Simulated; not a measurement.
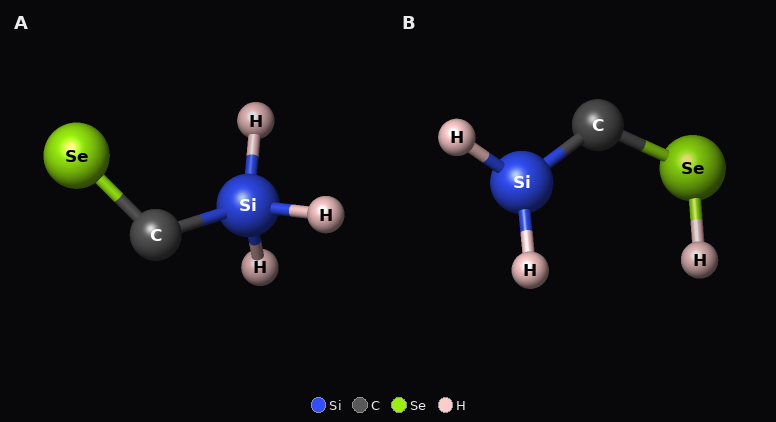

2 stationary structures of one formula. State: charge −1, singlet. Geometries: PBE0-D4/def2-TZVPD. Electronic energies: ωB97M-V/def2-TZVPPD, without zero-point energy. No frequency run is at hand to confirm each as a minimum.

Question: Rank them by energy, lowest first.

Answer: A is lowest (Cs); B lies 0.780 eV above it (C1).

Run times: of two timed runs behind this (wB97M-V/def2-TZVPPD), the shorter took 14 s of wall time and the longer 15 s, on 2 threads of Arm Neoverse V2. Shared hosts; development build.
